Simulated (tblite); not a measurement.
**Al2H2I4 ((I2Al-mu-H)2) at IPEA1-xTB**

Aim: the solvation energy at fixed shape (ALPB, methanol) of Al2H2I4 ((I2Al-mu-H)2) at IPEA1-xTB, from 2 runs. Input form: a Python script.

Program for the calculation: tblite 0.8.0.

3 further runs of the same task are left out: 3 set aside as unsound or not needed.

## (1) Starting point

Al2H2I4 has 8 atoms, charge 0, and is taken as a singlet. Geometry: a GFN2-xTB relaxation, a rough one for these elements and not checked as a minimum.

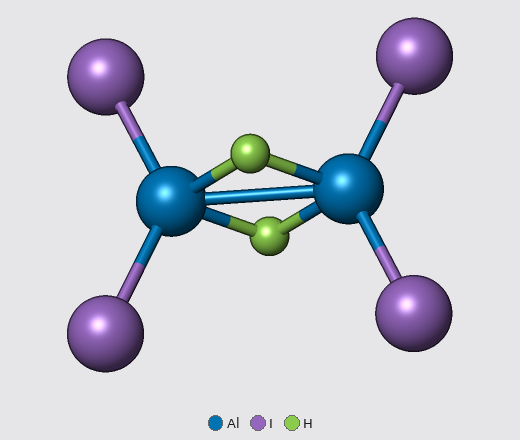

The structure, seen from a chosen angle (aluminium blue, iodine purple, hydrogen green).

## (2) A calculation of the kind “dissociation” at IPEA1-xTB

molecule.xyz

```xyz
8
start geometry
Al    -0.905750    -0.176820     0.978790
I      0.012420    -1.338530     2.982970
I     -3.154590     0.750700     0.436810
H      0.313340     1.038780     0.461350
Al     0.905640     0.176710    -0.978600
I     -0.006470     1.342480    -2.982560
I      3.151570    -0.756880    -0.435490
H     -0.316160    -1.036440    -0.463260
```

calc.py

```python
import json
import numpy as np
from tblite.interface import Calculator
from tblite.interface import symbols_to_numbers

symbols = list(map(str, np.loadtxt("molecule.xyz", skiprows=2, usecols=0, dtype=str, ndmin=1)))
numbers = np.array(symbols_to_numbers(symbols))
positions = np.loadtxt("molecule.xyz", skiprows=2, usecols=(1, 2, 3), ndmin=2) / 0.52917721

def run(atoms, charge, uhf):
    calculator = Calculator("IPEA1-xTB", numbers[atoms], positions[atoms], charge=charge, uhf=uhf)
    calculator.set("verbosity", 0)
    calculator.add("spin-polarization", 1.0)
    return calculator.singlepoint()

result = run(list(range(len(numbers))), 0, 0)
a, b = [0, 1, 2, 3, 4, 5, 7], [6]  # atoms on either side of the bond
channels = [[0, 1, 0, 1], [1, 0, -1, 0], [-1, 0, 1, 0]]  # charge and unpaired electrons of a, then of b
print(f"whole molecule: E = {result.get('energy'):.8f} Eh")
print("fragment a:", " ".join(symbols[i] for i in a), "  fragment b:", " ".join(symbols[i] for i in b))
de = []
for qa, na, qb, nb in channels:
    ea, eb = run(a, qa, na).get("energy"), run(b, qb, nb).get("energy")
    de.append(float(ea + eb - result.get("energy")))
    print(f"a({qa:+d}, {na}) + b({qb:+d}, {nb}): E(a) = {ea:.6f}, E(b) = {eb:.6f} Eh, snapping energy {de[-1] * 627.5095:.3f} kcal/mol")
out = {k: np.asarray(result.get(k)).tolist() for k in ("energy", "gradient", "charges", "dipole", "orbital-energies", "orbital-occupations")}
out.update(symbols=symbols, positions=(positions * 0.529177210903).tolist(), snap=de)
json.dump(out, open("results.json", "w"))
```

Command:

```sh
python calc.py
```

What it wrote:

```text
whole molecule: E = -19.94813242 Eh
fragment a: Al I I H Al I H   fragment b: I
a(+0, 1) + b(+0, 1): E(a) = -15.837646, E(b) = -3.891495 Eh, snapping energy 137.419 kcal/mol
a(+1, 0) + b(-1, 0): E(a) = -15.418940, E(b) = -4.043593 Eh, snapping energy 304.718 kcal/mol
a(-1, 0) + b(+1, 0): E(a) = -16.097078, E(b) = -3.227644 Eh, snapping energy 391.196 kcal/mol
```

Wall time 0.56 s (1 thread of AMD EPYC (Zen 3), shared host).

## (3) A calculation of the kind “dissociation” at IPEA1-xTB (ALPB methanol)

xtb_job.py

```python
# IPEA1-xTB bond snapping energies
import json
import numpy as np
from tblite.interface import Calculator

symbols = ["Al", "I", "I", "H", "Al", "I", "I", "H"]
numbers = np.array([13, 53, 53, 1, 13, 53, 53, 1])
positions = np.array([
    [-0.905750, -0.176820, 0.978790],
    [0.012420, -1.338530, 2.982970],
    [-3.154590, 0.750700, 0.436810],
    [0.313340, 1.038780, 0.461350],
    [0.905640, 0.176710, -0.978600],
    [-0.006470, 1.342480, -2.982560],
    [3.151570, -0.756880, -0.435490],
    [-0.316160, -1.036440, -0.463260],
]) / 0.529177210903

def run(atoms, charge, uhf):
    calculator = Calculator("IPEA1-xTB", numbers[atoms], positions[atoms], charge=charge, uhf=uhf)
    calculator.set("verbosity", 0)
    calculator.add("spin-polarization", 1.0)
    calculator.add("alpb-solvation", "methanol")
    return calculator.singlepoint()

result = run(list(range(len(numbers))), 0, 0)
a, b = [0, 1, 2, 3, 4, 6, 7], [5]  # atoms on either side of the bond
channels = [[0, 1, 0, 1], [1, 0, -1, 0], [-1, 0, 1, 0]]  # charge and unpaired electrons of a, then of b
print(f"whole molecule: E = {result.get('energy'):.8f} Eh")
print("fragment a:", " ".join(symbols[i] for i in a), "  fragment b:", " ".join(symbols[i] for i in b))
de = []
for qa, na, qb, nb in channels:
    ea, eb = run(a, qa, na).get("energy"), run(b, qb, nb).get("energy")
    de.append(float(ea + eb - result.get("energy")))
    print(f"a({qa:+d}, {na}) + b({qb:+d}, {nb}): E(a) = {ea:.6f}, E(b) = {eb:.6f} Eh, snapping energy {de[-1] * 27.211386:.3f} eV")
out = {k: np.asarray(result.get(k)).tolist() for k in ("energy", "gradient", "charges", "dipole", "orbital-energies", "orbital-occupations")}
out.update(symbols=symbols, positions=(positions * 0.529177210903).tolist(), snap=de)
json.dump(out, open("results.json", "w"))
```

Command:

```sh
python xtb_job.py
```

What it wrote:

```text
whole molecule: E = -19.97057174 Eh
fragment a: Al I I H Al I H   fragment b: I
a(+0, 1) + b(+0, 1): E(a) = -15.856532, E(b) = -3.896119 Eh, snapping energy 5.930 eV
a(+1, 0) + b(-1, 0): E(a) = -15.485117, E(b) = -4.137938 Eh, snapping energy 9.456 eV
a(-1, 0) + b(+1, 0): E(a) = -16.165359, E(b) = -3.321989 Eh, snapping energy 13.149 eV
```

Wall time 0.52 s (1 thread of AMD EPYC (Zen 3), shared host).

## (4) Outcome

At IPEA1-xTB:

| quantity | value |
| --- | --- |
| gas phase: total energy | -19.94813 Eh |
| gas phase: dipole moment | 0.00 D |
| gas phase: HOMO energy | -11.26 eV |
| gas phase: LUMO energy | -6.86 eV |
| gas phase: HOMO–LUMO gap | 4.40 eV |
| gas phase: largest force on an atom | 1.104 eV/Å |
| ALPB, methanol: total energy | -19.97057 Eh |
| ALPB, methanol: dipole moment | 0.00 D |
| ALPB, methanol: HOMO energy | -11.19 eV |
| ALPB, methanol: LUMO energy | -6.79 eV |
| ALPB, methanol: HOMO–LUMO gap | 4.40 eV |
| ALPB, methanol: largest force on an atom | 1.103 eV/Å |
| energy change from gas to solvent at fixed shape | -0.611 eV |

**Reading.** The solvent model (ALPB, methanol) lowers the energy by 0.61 eV (−14.1 kcal/mol) at the same shape. The largest force (ALPB, methanol) is 1.10 eV/Å: the shape isn't a stationary point for this species at this level. The largest force (gas phase) is 1.10 eV/Å: the shape isn't a stationary point for this species at this level. Mulliken charges (ALPB, methanol) run from -0.09 on H4 to +0.07 on Al1.
